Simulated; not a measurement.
C48H18S16 (SMILES c1cc2sc(-c3cc4sc(-c5cc6sc(-c7cc8sc(-c9cc%10sc(-c%11cc%12sc(-c%13cc%14sc(-c%15cc%16sccc%16s%15)cc%14s%13)cc%12s%11)cc%10s9)cc8s7)cc6s5)cc4s3)cc2s1), 82 atoms.

Geometry: PBE-D4/def2-SVP.

Method: RKS PBE0-D4/def2-SVP.

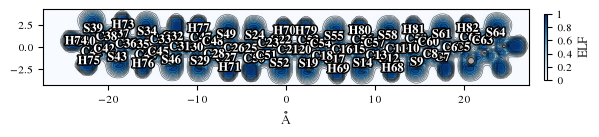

C48H18S16 (SMILES c1cc2sc(-c3cc4sc(-c5cc6sc(-c7cc8sc(-c9cc%10sc(-c%11cc%12sc(-c%13cc%14sc(-c%15cc%16sccc%16s%15)cc%14s%13)cc%12s%11)cc%10s9)cc8s7)cc6s5)cc4s3)cc2s1). ELF on the plane of atoms C54, C53 and H79. Grey discs cover the atomic cores.

Interpret the plot.

Atoms in the plane: C, S and H.
C–C (1.39 Å): the ELF peaks at about 0.90 between the atoms (a covalent bond).
C–S (1.74 Å): the ELF peaks at about 0.95 between the atoms (a covalent bond).
C–H (1.10 Å): the ELF climbs to about 1 towards the hydrogen, as it does in any bond to H; an ordinary covalent bond to hydrogen.
C–C (1.44 Å): the ELF peaks at about 0.95 between the atoms: a covalent bond.
The ELF also peaks beside S46, S29, S9, S43, S4, S49, S24, S55, S58, S61, S34 and S64, away from the bonds: lone-pair regions.

Run time: a run of the PBE0-D4/def2-SVP single point behind this (82 atoms in its input) took 10 s on one NVIDIA H100 GPU, with 11 threads of AMD EPYC 7R13. The host was shared, so the time is rough. The program was a development build.
